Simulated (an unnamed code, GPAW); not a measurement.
## Cutoff, mesh and smearing for Si/Rh(100)

Wanted: a convergence study on the slab Si/Rh(100).

Program: GPAW 26.7.0 and the unnamed code. Level of theory: unnamed-code plane waves; slab in vacuum with a dipole correction, relaxation; PAW set soft_1, in the first sound run; inputs show where later runs differ. Results are calculated unless marked as measured.

**1. Set-up**

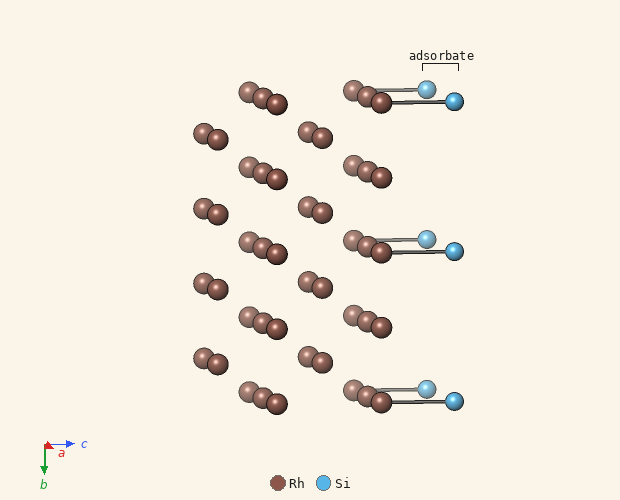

Start, viewed from the side, with the c axis across the page; rhodium brown, silicon blue. 1×2×1 cells are drawn. Some periodic images of atoms are drawn too.

The cell holds 17 atoms: 16 Rh and 1 Si. Its edges and angles: a = 5.374 Å, b = 5.374 Å, c = 26.357 Å, α = 90.0°, β = 90.0°, γ = 90.0°. Vacuum lies along c.

**2. Relaxing the atoms**

Forces are removed first; all later runs use this geometry. The lowest 8 atoms are held at bulk positions and keep their forces.

File input.yaml:

```yaml
crystal:
  lattice:
    - [5.374011537, 0.0, 0.0]
    - [0.0, 5.374011537, 0.0]
    - [0.0, 0.0, 26.3565]
  atoms:
    - { symbol: Rh, position: [0.25, 0.25, 0.3414717432] }
    - { symbol: Rh, position: [0.0, 0.0, 0.4135602223] }
    - { symbol: Rh, position: [0.25, 0.25, 0.4856487015] }
    - { symbol: Rh, position: [0.0, 0.0, 0.5577371806] }
    - { symbol: Rh, position: [0.25, 0.75, 0.3414717432] }
    - { symbol: Rh, position: [0.0, 0.5, 0.4135602223] }
    - { symbol: Rh, position: [0.25, 0.75, 0.4856487015] }
    - { symbol: Rh, position: [0.0, 0.5, 0.5577371806] }
    - { symbol: Rh, position: [0.75, 0.25, 0.3414717432] }
    - { symbol: Rh, position: [0.5, 0.0, 0.4135602223] }
    - { symbol: Rh, position: [0.75, 0.25, 0.4856487015] }
    - { symbol: Rh, position: [0.5, 0.0, 0.5577371806] }
    - { symbol: Rh, position: [0.75, 0.75, 0.3414717432] }
    - { symbol: Rh, position: [0.5, 0.5, 0.4135602223] }
    - { symbol: Rh, position: [0.75, 0.75, 0.4856487015] }
    - { symbol: Rh, position: [0.5, 0.5, 0.5577371806] }
    - { symbol: Si, position: [0.0, 0.0, 0.6585282568] }
kpoints:
  mp_grid: { grid: [6, 6, 1] }
hamiltonian:
  xc: pbe
  pseudopotentials: { kind: paw, paw: { folder: soft_1 } }
scf:
  occupations: { method: fermi_dirac, width: 0.1 }
efield:
  axis: 3
  dipole_correction: true
  ramp_width: 0.05
relax:
  f_tol: 0.02
  max_steps: 60
  constraints: [{ sites: [0, 1, 4, 5, 8, 9, 12, 13] }]
output:
  write_potential: true
  write_density: true
  volumetric_format: npy
```

Run with:

```sh
> dft run input.yaml --threads 4 --pin off --max-ram 8192MiB --backend cpu --events-out ev --progress --plain --runs-dir out
```

Numbers of over 12 decimals in the logs are rounded to 6 here.

Log:

```text
Engine: dft, aarch64-unknown-linux-gnu
Pseudopotentials: kind: paw
Pseudopotential: Rh, paw, valence charge 17, recommended cutoff 420 eV (normal), soft_1/Rh.paw
Pseudopotential: Si, paw, valence charge 4, recommended cutoff 420 eV (normal), soft_1/Si.paw
Functional definition: PBE
  parameter kappa = 0.804
  parameter beta = 0.066725
  exchange = pbe_x(kappa = kappa, mu = beta*pi^2/3)
  correlation = pbe_c(beta = beta)
Crystal: 17 atoms, lattice volume = 761.176 Å³
Basis set: ecut = 420 eV, 14825 PW (Γ), exchange–correlation on 72×72×360 points (8 copies of the dense FFT grid, shifted against one another)
Bands: 166, of which v1, the nominal top of the filled ones, is band 138 counted from 1 (137 counted from 0)
Symmetry: 8 space group operations
Space group: P4mm (ITA 99), of the structure as read, at distance tolerance 9.1e-5 Å
k-points: 10 of 36
Non-local potential: Rh, projectors of the file, l = 0: 3, l = 1: 2, l = 2: 2, l = 3: 1
Non-local potential: Si, projectors of the file, l = 0: 2, l = 1: 2, l = 2: 1
PAW form: soft (Blöchl's): semilocal exchange-correlation on the pseudo side does not see the compensation charge
PAW one-centre angular grid: Rh, 590 points (default); XC on 64 Gauss nodes
PAW one-centre angular grid: Si, 110 points (default); XC on 64 Gauss nodes
Initial density: superposition of atomic densities (neutral atoms: chi_scale 0, normalization atom)
Initial wavefunctions: pseudopotential atomic-orbital guess
Functional: x = pbe(κ = 0.804, μ = 0.219515), c = pbe(β = 0.066725)
SCF iter   1: F=—  HF=-103080.467281 eV  |F-HF|=—  |Δ(HF+E_count)|=         —  Δρ=5.09e-2  dr2=3.11e1  ethr=3.10e-3  p=0.000 e·Å  D=1.06e-7 V/Å  ΔV_dip=-0.00 eV  dr2_dipole=1.60e0  V_vac-E_F(+/−)=5.80/5.80 eV  ⟨swp⟩=8.5  Hψ=7066  notcnv=0  defer=17
efield: sawtooth ramp at fractional position 0.9750 (placed from the atoms, in the widest stretch of the axis that holds none; the zero of the levels goes with the place), width 0.0500; the density the first Hamiltonian is built on has a dipole p = 0.000 e·Å; the dipole correction subtracts the counter field D = 1.06e-7 V/Å, which shifts the + side's vacuum level by -0.00 eV against the − side's; the planar-averaged density in the ramp window peaks in size at 2.3e-5 e/Å³
preconditioner: auto → LDOS  [metal: Δε(μ)=0.009 eV  Ē_g=5.255 eV  σ=0.100 eV  W_gap=0.02  n_scr=138 (ndim 8)  ℏωp=16.4 eV  f_vac=0.604  D(μ)=28.70/eV (n_scr^D=200)  β→1.0]
SCF iter   2: F=—  HF=-103083.767897 eV  |F-HF|=—  |Δ(HF+E_count)|=    3.30e0  Δρ=6.19e-2  dr2=5.39e1  ethr=3.10e-3  p=0.229 e·Å  D=5.45e-2 V/Å  ΔV_dip=-1.44 eV  dr2_dipole=5.50e0  V_vac-E_F(+/−)=3.67/5.11 eV  ⟨swp⟩=3.8  Hψ=4539  notcnv=0  defer=35
SCF iter   3: F=—  HF=-103073.194521 eV  |F-HF|=—  |Δ(HF+E_count)|=    1.06e1  Δρ=1.14e-2  dr2=8.67e-1  ethr=3.10e-3  p=0.116 e·Å  D=2.76e-2 V/Å  ΔV_dip=-0.73 eV  dr2_dipole=5.86e-2  V_vac-E_F(+/−)=4.56/5.29 eV  ⟨swp⟩=2.6  Hψ=3572  notcnv=0  defer=54
SCF iter   4: F=—  HF=-103072.992494 eV  |F-HF|=—  |Δ(HF+E_count)|=   2.02e-1  Δρ=3.04e-3  dr2=1.94e-1  ethr=3.14e-4  p=0.125 e·Å  D=2.98e-2 V/Å  ΔV_dip=-0.78 eV  dr2_dipole=1.21e-2  V_vac-E_F(+/−)=4.45/5.23 eV  ⟨swp⟩=3.2  Hψ=4174  notcnv=0  defer=50
SCF iter   5: F=—  HF=-103072.976488 eV  |F-HF|=—  |Δ(HF+E_count)|=   1.60e-2  Δρ=1.10e-3  dr2=2.50e-2  ethr=7.02e-5  p=0.123 e·Å  D=2.93e-2 V/Å  ΔV_dip=-0.77 eV  dr2_dipole=1.75e-3  V_vac-E_F(+/−)=4.36/5.13 eV  ⟨swp⟩=2.4  Hψ=2381  notcnv=0  defer=50
SCF iter   6: F=—  HF=-103072.975226 eV  |F-HF|=—  |Δ(HF+E_count)|=   1.26e-3  Δρ=4.23e-4  dr2=2.60e-3  ethr=9.04e-6  p=0.125 e·Å  D=2.96e-2 V/Å  ΔV_dip=-0.78 eV  dr2_dipole=7.69e-5  V_vac-E_F(+/−)=4.32/5.10 eV  ⟨swp⟩=2.0  Hψ=2329  notcnv=0  defer=50
SCF iter   7: F=—  HF=-103072.974505 eV  |F-HF|=—  |Δ(HF+E_count)|=   7.21e-4  Δρ=9.25e-5  dr2=2.24e-4  ethr=9.41e-7  p=0.123 e·Å  D=2.92e-2 V/Å  ΔV_dip=-0.77 eV  dr2_dipole=2.68e-5  V_vac-E_F(+/−)=4.31/5.08 eV  ⟨swp⟩=3.2  Hψ=3336  notcnv=0  defer=50
SCF iter   8: F=—  HF=-103072.974515 eV  |F-HF|=—  |Δ(HF+E_count)|=   1.02e-5  Δρ=4.93e-5  dr2=2.07e-5  ethr=8.13e-8  p=0.122 e·Å  D=2.90e-2 V/Å  ΔV_dip=-0.76 eV  dr2_dipole=3.56e-6  V_vac-E_F(+/−)=4.31/5.07 eV  ⟨swp⟩=2.1  Hψ=2396  notcnv=0  defer=50
SCF iter   9: F=-103072.974532 eV  HF=-103072.974535 eV  |F-HF|=2.77e-6  |Δ(HF+E_count)|=   1.97e-5  Δρ=1.47e-5  dr2=4.09e-6  ethr=3.62e-9  p=0.122 e·Å  D=2.89e-2 V/Å  ΔV_dip=-0.76 eV  dr2_dipole=1.10e-6  V_vac-E_F(+/−)=4.31/5.07 eV  ⟨swp⟩=12.1  Hψ=14768  notcnv=0
SCF 1 converged in 9 iterations: F = -103072.974532 eV  dr2 = 4.09e-6
  greatest PAW one-centre occupation: 1.000 electrons in one spin orbital (limit 2), on the Rh atom at site 1 (counted from 0), in its partial waves of l = 0
relax step   1: F+E_penalty+E_count = -103072.97453192 eV  Δ(F+E_penalty+E_count) = +0.000e0 eV  max|allowed force component| = 3.334e0 eV/Å  Δτ_max = 0.0000 Å  (9 SCF iters, dr2 threshold 1.00e-5 eV, accepted)
Initial density: handed on by an earlier stage of this run
Initial wavefunctions: those handed on with the density
iter 1 solved again at ethr=2.70e-4 eV; its pass at ethr=3.10e-3 eV (dr2=7.46e-1 eV) is discarded
SCF iter   1: F=—  HF=-103073.796800 eV  |F-HF|=—  |Δ(HF+E_count)|=         —  Δρ=3.83e-3  dr2=7.95e-1  ethr=2.70e-4  p=0.122 e·Å  D=2.89e-2 V/Å  ΔV_dip=-0.76 eV  dr2_dipole=3.01e-1  V_vac-E_F(+/−)=4.32/5.08 eV  ⟨swp⟩=1.3  Hψ=5118  notcnv=0  defer=53
efield: sawtooth ramp at fractional position 0.9750 (handed on by an earlier solve), width 0.0500; the density the first Hamiltonian is built on has a dipole p = 0.122 e·Å; the dipole correction subtracts the counter field D = 2.89e-2 V/Å, which shifts the + side's vacuum level by -0.76 eV against the − side's; the planar-averaged density in the ramp window peaks in size at 2.9e-5 e/Å³
preconditioner: auto → LDOS  [metal: Δε(μ)=0.002 eV  Ē_g=4.935 eV  σ=0.100 eV  W_gap=0.01  n_scr=138 (ndim 8)  ℏωp=16.4 eV  f_vac=0.610  D(μ)=30.16/eV (n_scr^D=258)  β→1.0]
SCF iter   2: F=—  HF=-103073.778042 eV  |F-HF|=—  |Δ(HF+E_count)|=   1.88e-2  Δρ=1.96e-3  dr2=9.50e-2  ethr=2.70e-4  p=0.089 e·Å  D=2.12e-2 V/Å  ΔV_dip=-0.56 eV  dr2_dipole=2.64e-3  V_vac-E_F(+/−)=4.51/5.07 eV  ⟨swp⟩=2.0  Hψ=2473  notcnv=0  defer=53
SCF iter   3: F=—  HF=-103073.771361 eV  |F-HF|=—  |Δ(HF+E_count)|=   6.68e-3  Δρ=9.62e-4  dr2=1.82e-2  ethr=3.44e-5  p=0.102 e·Å  D=2.42e-2 V/Å  ΔV_dip=-0.64 eV  dr2_dipole=2.02e-3  V_vac-E_F(+/−)=4.43/5.07 eV  ⟨swp⟩=2.0  Hψ=2805  notcnv=0  defer=53
[...]
relax step   4: F+E_penalty+E_count = -103074.31195097 eV  Δ(F+E_penalty+E_count) = -9.579e-2 eV  max|allowed force component| = 1.868e-1 eV/Å  Δτ_max = 0.1946 Å  (6 SCF iters, dr2 threshold 3.07e-5 eV, accepted)
[...]
relax step   5: F+E_penalty+E_count = -103074.31945542 eV  Δ(F+E_penalty+E_count) = -7.504e-3 eV  max|allowed force component| = 3.691e-2 eV/Å  Δτ_max = 0.0462 Å  (7 SCF iters, dr2 threshold 2.18e-6 eV, accepted)
SCF iter   1: F=—  HF=-103074.321616 eV  |F-HF|=—  |Δ(HF+E_count)|=         —  Δρ=9.67e-4  dr2=3.81e-2  ethr=1.52e-4  p=0.060 e·Å  D=1.43e-2 V/Å  ΔV_dip=-0.38 eV  dr2_dipole=9.93e-3  V_vac-E_F(+/−)=4.69/5.06 eV  ⟨swp⟩=2.0  Hψ=2748  notcnv=0  defer=50
efield: sawtooth ramp at fractional position 0.9750 (handed on by an earlier solve), width 0.0500; the density the first Hamiltonian is built on has a dipole p = 0.060 e·Å; the dipole correction subtracts the counter field D = 1.43e-2 V/Å, which shifts the + side's vacuum level by -0.38 eV against the − side's; the planar-averaged density in the ramp window peaks in size at 2.6e-5 e/Å³
preconditioner: auto → LDOS  [metal: Δε(μ)=0.017 eV  Ē_g=5.075 eV  σ=0.100 eV  W_gap=0.04  n_scr=138 (ndim 8)  ℏωp=16.4 eV  f_vac=0.617  D(μ)=29.82/eV (n_scr^D=258)  β→1.0]
SCF iter   2: F=—  HF=-103074.320952 eV  |F-HF|=—  |Δ(HF+E_count)|=   6.64e-4  Δρ=2.92e-4  dr2=1.55e-3  ethr=1.38e-5  p=0.061 e·Å  D=1.46e-2 V/Å  ΔV_dip=-0.38 eV  dr2_dipole=2.04e-4  V_vac-E_F(+/−)=4.68/5.07 eV  ⟨swp⟩=1.1  Hψ=1924  notcnv=0  defer=50
SCF iter   3: F=—  HF=-103074.320827 eV  |F-HF|=—  |Δ(HF+E_count)|=   1.26e-4  Δρ=2.22e-4  dr2=4.36e-4  ethr=5.61e-7  p=0.061 e·Å  D=1.46e-2 V/Å  ΔV_dip=-0.38 eV  dr2_dipole=1.28e-5  V_vac-E_F(+/−)=4.68/5.06 eV  ⟨swp⟩=3.5  Hψ=3502  notcnv=0  defer=50
SCF iter   4: F=—  HF=-103074.320742 eV  |F-HF|=—  |Δ(HF+E_count)|=   8.49e-5  Δρ=4.10e-5  dr2=3.18e-5  ethr=1.58e-7  p=0.061 e·Å  D=1.45e-2 V/Å  ΔV_dip=-0.38 eV  dr2_dipole=5.60e-7  V_vac-E_F(+/−)=4.68/5.06 eV  ⟨swp⟩=2.0  Hψ=2582  notcnv=0  defer=50
SCF iter   5: F=—  HF=-103074.320052 eV  |F-HF|=—  |Δ(HF+E_count)|=   6.90e-4  Δρ=1.75e-5  dr2=5.09e-6  ethr=1.15e-8  p=0.061 e·Å  D=1.45e-2 V/Å  ΔV_dip=-0.38 eV  dr2_dipole=2.21e-8  V_vac-E_F(+/−)=4.68/5.06 eV  ⟨swp⟩=2.2  Hψ=2421  notcnv=0  defer=50
SCF iter   6: F=—  HF=-103074.320054 eV  |F-HF|=—  |Δ(HF+E_count)|=   2.26e-6  Δρ=6.83e-6  dr2=6.81e-7  ethr=1.84e-9  p=0.061 e·Å  D=1.45e-2 V/Å  ΔV_dip=-0.38 eV  dr2_dipole=1.25e-8  V_vac-E_F(+/−)=4.68/5.06 eV  ⟨swp⟩=2.2  Hψ=2346  notcnv=0  defer=50
SCF iter   7: F=-103074.320055 eV  HF=-103074.320055 eV  |F-HF|=1.86e-7  |Δ(HF+E_count)|=   3.62e-7  Δρ=2.30e-6  dr2=8.81e-8  ethr=3.62e-11  p=0.061 e·Å  D=1.45e-2 V/Å  ΔV_dip=-0.38 eV  dr2_dipole=2.73e-9  V_vac-E_F(+/−)=4.68/5.06 eV  ⟨swp⟩=10.3  Hψ=12399  notcnv=0
SCF 6 converged in 7 iterations: F = -103074.320055 eV  dr2 = 8.81e-8
relax step   6: F+E_penalty+E_count = -103074.32005486 eV  Δ(F+E_penalty+E_count) = -5.994e-4 eV  max|allowed force component| = 1.026e-2 eV/Å  Δτ_max = 0.0145 Å  (7 SCF iters, accepted)
NSCF: frozen V_eff on 10 k-points
the band table was solved once a step of the walk had ended and its energy, with any forces and stress, was formed, with the checks that follow a solve (7557 applications of the Hamiltonian). They found nothing against the state; the energy, forces and stress were not computed again (output.eigenvalues in the input reference)
WARN: The output density's exchange-correlation potential varies sharply where the density is thin. Do not read a vacuum level from v_tot or v_xc, or from such a field of the output density. On a cell that repeats whose density bears no net charge and no dipole along the vacuum's axis use v_es (v_loc + v_h of the components); under efield.dipole_correction with no amplitude use v_es + v_field, which holds any externa [...]
SCF converged after 7 iterations
Free energy (F): -103074.320055 eV
Harris-Foulkes:  -103074.320055 eV  (|F-HF|=1.86e-7)
Internal energy: -103073.359401 eV  (E = F + TS)
E sigma→0 (E₀):  -103073.839728 eV
Entropy (-TS):   -0.960654 eV (-56.509 meV/atom)
Fermi energy:    3.316349 eV
Dipole field:    D = 0.014537 V/Å  (p = 0.061151 e·Å, saw-weighted, corrected)
Work function:   Φ+ = 4.6813 eV   Φ− = 5.0644 eV
Levels:          The Fermi level and band energies are counted from a zero that moves with the ramp; work functions are not
--- Per-component energies (eV) ---
  E_band       = -6459.755494
  E_kinetic    = 8616.126081
  E_local      = -549814.622086  (includes V_loc(G=0)·N_el)
  E_nonlocal   = 4807.909304
  E_hartree    = 269315.457654
  E_xc         = -3269.067367
  E_vxc        = -4076.919975  (∫ρ·V_xc dr)
  E_paw        = -58167.390544  (= ΣΔE_a)
  E_vpaw       = -4628.150994  (= ΣTr[D̂ρ^β])
  E_aug_tail   = 0.001233  (compensation charges beyond the density's cutoff)
  E_efield     = 0.000444  (sawtooth field / dipole correction)
  E_vefield    = 4.985069  (∫n·V_field dr)
  E_ewald      = 225438.225878
  E_smearing   = -0.960654  (= −TS)
  E_closure    = -0.000000  (closes the sum)
  Σ components = -103074.320055   (vs F -103074.320055, Δ=0.00e0)
--- Forces (eV/Å), atoms counted from 1 ---
  atom   1  Rh    -0.00551973    -0.00551973     0.29263928
  atom   2  Rh    -0.00000000     0.00000000    -0.18747580
  atom   3  Rh     0.00128755     0.00128755     0.00852135
  atom   4  Rh     0.00000000    -0.00000000     0.00649941
  atom   5  Rh    -0.00551973     0.00551973     0.29263928
  atom   6  Rh    -0.00000000     0.00000000    -0.20704075
  atom   7  Rh     0.00128755    -0.00128755     0.00852135
  atom   8  Rh     0.00000000     0.00000000     0.00975951
  atom   9  Rh     0.00551973    -0.00551973     0.29263928
  atom  10  Rh    -0.00000000     0.00000000    -0.20704075
  atom  11  Rh    -0.00128755     0.00128755     0.00852135
  atom  12  Rh    -0.00000000     0.00000000     0.00975951
  atom  13  Rh     0.00551973     0.00551973     0.29263928
  atom  14  Rh    -0.00000000     0.00000000    -0.64520629
  atom  15  Rh    -0.00128755    -0.00128755     0.00852135
  atom  16  Rh     0.00000000     0.00000000     0.01025934
  atom  17  Si     0.00000000     0.00000000     0.00557601
  max |Σ_I F_I| component: 2.67e-4 eV/Å
--- Band table (eV; the first three rows and the last of 10) ---
  k-point 0: bands = [... 134 lower, 3.4544, 3.6015, 3.7119, 3.7119, 3.7476, 3.7622, 3.7797, 3.9536, ... 24 higher]
  k-point 1: bands = [... 134 lower, 3.4236, 3.5023, 3.5416, 3.5637, 3.5865, 3.6154, 3.6592, 3.8336, ... 24 higher]
  k-point 2: bands = [... 134 lower, 3.1509, 3.3024, 3.3497, 3.3823, 3.3830, 3.4266, 3.5845, 3.6305, ... 24 higher]
  k-point 9: bands = [... 134 lower, 2.3706, 2.3706, 2.4293, 2.8671, 2.8671, 2.9189, 2.9361, 2.9385, ... 24 higher]
--- Relaxed structure (6 steps of the walk, 6 accepted, 0 SCFs on fresh bases) ---
  F+E_penalty+E_count = -103074.32005486 eV   max|allowed force component| = 1.026e-2 eV/Å
  atoms:
    - { symbol: Rh, position: [0.25, 0.25, 0.341472] }
    - { symbol: Rh, position: [0.0, 0.0, 0.413560] }
    - { symbol: Rh, position: [0.252204, 0.252204, 0.487261] }
    - { symbol: Rh, position: [-2.6473883031440414e-18, 0.0, 0.554959] }
    - { symbol: Rh, position: [0.25, 0.75, 0.341472] }
    - { symbol: Rh, position: [0.0, 0.5, 0.413560] }
    - { symbol: Rh, position: [0.252204, 0.747796, 0.487261] }
    - { symbol: Rh, position: [2.12795515637244e-18, 0.5, 0.559970] }
    - { symbol: Rh, position: [0.75, 0.25, 0.341472] }
    - { symbol: Rh, position: [0.5, 0.0, 0.413560] }
    - { symbol: Rh, position: [0.747796, 0.252204, 0.487261] }
    - { symbol: Rh, position: [0.5, 0, 0.559970] }
    - { symbol: Rh, position: [0.75, 0.75, 0.341472] }
    - { symbol: Rh, position: [0.5, 0.5, 0.413560] }
    - { symbol: Rh, position: [0.747796, 0.747796, 0.487261] }
    - { symbol: Rh, position: [0.5, 0.5, 0.558693] }
    - { symbol: Si, position: [-2.1312655433071468e-17, 0.0, 0.636162] }
```

The job ended after 3.2 min (4 threads of Arm Neoverse V2, shared host; peak memory 2.7 GiB; 13 min of CPU time).

The steps of the relaxation:

```tsv
step	energy less that of the first step (eV)	largest force component (eV/Å)
1	0.0000	3.3345
2	-0.7940	2.9001
3	-1.2416	0.7011
4	-1.3374	0.1868
5	-1.3449	0.0369
6	-1.3455	0.0103
```

Forces are held to the 8 operations that the run works with; a distortion that breaks them can't arise in this run.

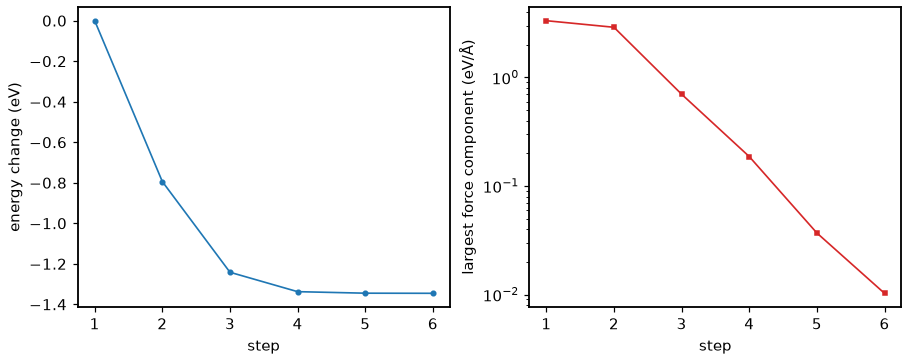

Energy and largest force along the relaxation.

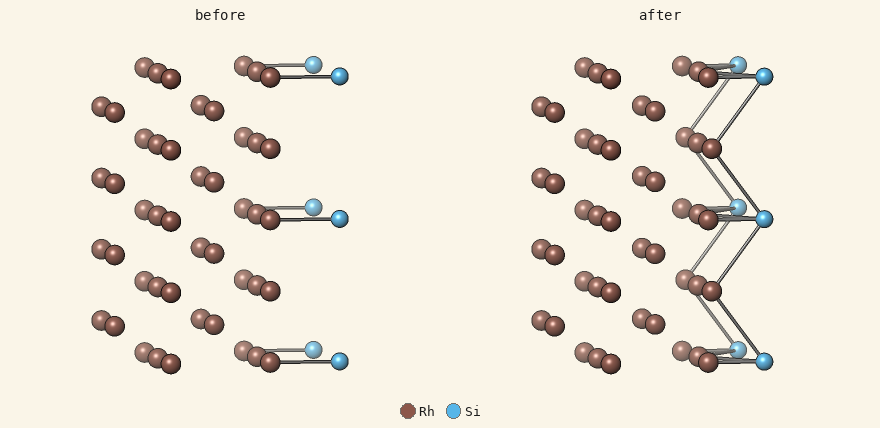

The structure before and after the relaxation, drawn at the same scale.

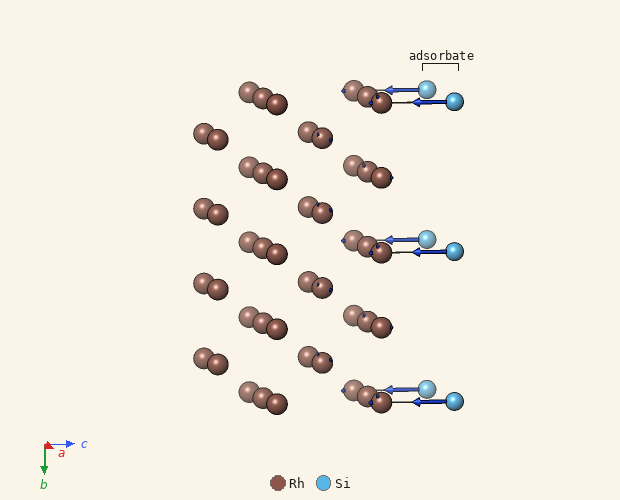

Displacements in the relaxation, exaggerated; the longest in the cell stands for 0.59 Å. 1×2×1 cells are drawn. Some periodic images of atoms are drawn too.

The atoms that moved most (Å):

```tsv
atom	dx	dy	dz	length
Si17	0.000	0.000	-0.590	0.590
Rh4	0.000	0.000	-0.073	0.073
Rh12	0.000	0.000	0.059	0.059
Rh8	0.000	0.000	0.059	0.059
Rh15	-0.012	-0.012	0.042	0.046
Rh7	0.012	-0.012	0.042	0.046
Rh11	-0.012	0.012	0.042	0.046
Rh3	0.012	0.012	0.042	0.046
```

This step gave:

* free energy: -103074.3201 eV
* smearing term TS: 0.9607 eV
* symmetry operations: 8
* upper work function: 4.681 eV
* lower work function: 5.064 eV
* dipole along the normal: 0.06115 e·Å
* dipole field: 0.01454 V/Å
* vacuum level above: 7.998 eV
* vacuum level below: 8.381 eV

The electrostatic potential energy of an electron (with the applied field's), less the Fermi level, planar mean oscillates, so the rows of the table below give means over windows of 2 Å about each position, cut where the curve ends. Its maxima inside the range that stand out by 2 % of the span (Å: eV): 10.0: -3.22, 11.9: -2.89, 13.8: -3.86, 16.0: 1.78. Its minima: 8.9: -20.0, 10.8: -20.4, 12.9: -20.5, 14.6: -19.9, 16.7: 0.488.

The electrostatic potential energy of an electron (with the applied field's), less the Fermi level, planar mean by z; means over each step:

```tsv
z (Å)	electrostatic potential energy of an electron (with the applied field's), less the Fermi level, planar mean (eV)
0	5.00
2	5.06
4	5.06
6	5.01
8	-3.56
10	-12.7
12	-12.5
14	-12.9
16	-2.16
18	3.45
20	4.67
22	4.68
24	4.68
26	4.71
```

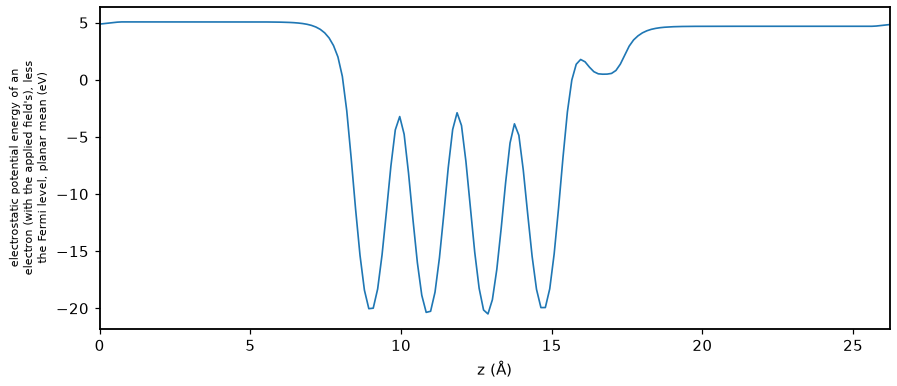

Electrostatic potential energy of an electron (with the applied field's), less the Fermi level, planar mean against z.

(Part 1 of 3 ends here.)

[Logs are printed without paths, hosts, clocks, repeated set-up lines and the standing remarks that a program may print on its own settings, such as how far it seeks lower states.]

[Hosts, paths, dates, database ids (printed as entryN), source tags and the programs' standing remarks are cut or masked in the printed files.]
